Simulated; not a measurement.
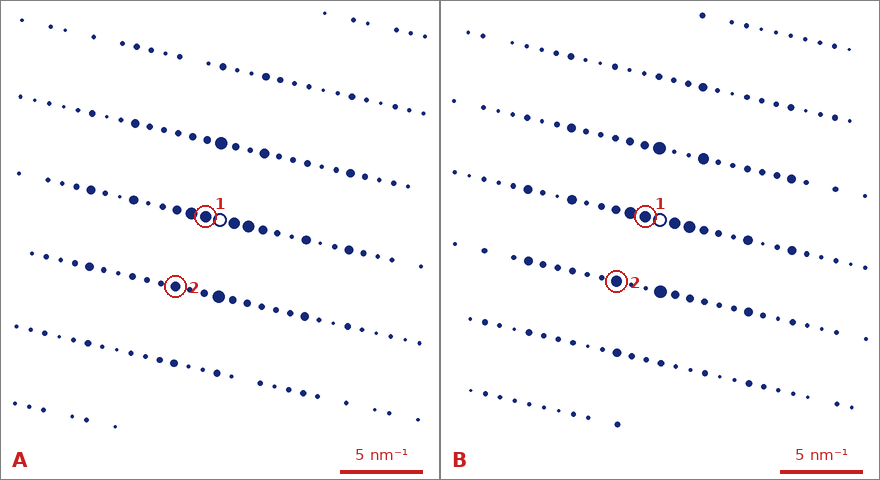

Kinematic electron diffraction patterns (200 kV, B = 0.5 Å², same scale) along [010] of the run's own cell, for the start and the end of one relaxation of B3F2 with DFT PBE, scalar-relativistic, plane waves, PAW. k mesh 18×16×4. The start is a generated model structure, and the relaxation ends in the nearest stationary point of its symmetry, not necessarily the ground state. Spot 1 is 0 0 -1 and spot 2 is -1 0 -2 in both.

Start structure:

```yaml
crystal:
  lattice:
    - [2.41406, 0.00000, 0.00000]
    - [1.13306, 2.34886, 0.00000]
    - [0.20412, 0.02477, 11.06615]
  atoms:
    - { symbol: B, position: [0.98889, 0.97206, 0.00034] }
    - { symbol: B, position: [0.66198, 0.68819, 0.54435] }
    - { symbol: B, position: [0.34358, 0.32579, 0.45548] }
    - { symbol: F, position: [0.65238, 0.69137, 0.66411] }
    - { symbol: F, position: [0.35317, 0.32259, 0.33572] }
```

Which pattern belongs to the start structure, and which to the relaxed one?

A is the start: its cell gives d(1) = 11.066 Å, d(2) = 2.034 Å and an angle of 69.3°. B is the relaxed structure, with d(1) = 10.821 Å (-2.2 %), d(2) = 2.167 Å (+6.5 %) and 67.7°.

Name reflections whose intensity changes strongly on relaxation.

1 0 0 goes from 9 to 0.39 % of the strongest spot; 1 0 7 goes from 3.2 to 8.8 % of the strongest spot; 1 0 -3 goes from 8.3 to 16 % of the strongest spot.

Summarise the relaxation behind the change.

The volume changed by -3.9 % to 12.07 Å³ an atom; with the mean shift removed, the atoms moved by up to 0.15 Å relative to the cell; the space group stayed P1 (No. 1); the free energy fell by 32 meV an atom. Relaxed cell: a = 2.409 Å, b = 2.381 Å, c = 10.825 Å, α = 89.15°, β = 88.53°, γ = 76.42°.

Run time: the PBE cell relaxation behind this (5 atoms in its input) took 27 min (wall time) on one thread of Arm Neoverse V1, with a peak memory of 0.89 GiB. The command was `dft run input.yaml --threads 1 --pin off --max-ram 2560MiB --backend cpu --events-out ev --progress --plain --runs-dir out`. The host was shared, so the time is rough. The program was a development build.
